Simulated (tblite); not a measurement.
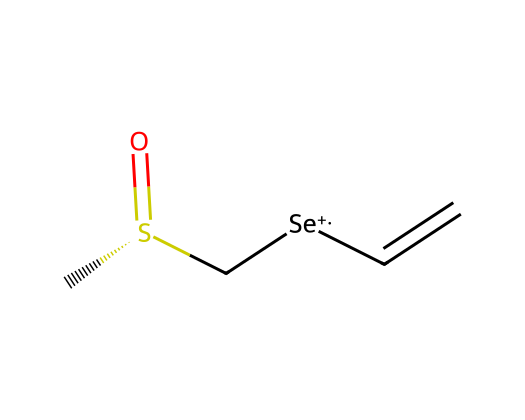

Figure made from data computed with tblite.

Charge +1, doublet.

**Give its SMILES.**

C=C[Se+]C[S@](C)=O

**What is the molecular formula?**

C4H8OSSe, charge +1.

**An optimisation with GFN2-xTB gave a structure of which point group?**

C1.

The GFN2-xTB harmonic vibrations run behind this (15 atoms in its input) needed 0.84 s of wall time on one thread of Arm Neoverse N1, with a peak memory of 0.18 GiB. The host was shared with other jobs.
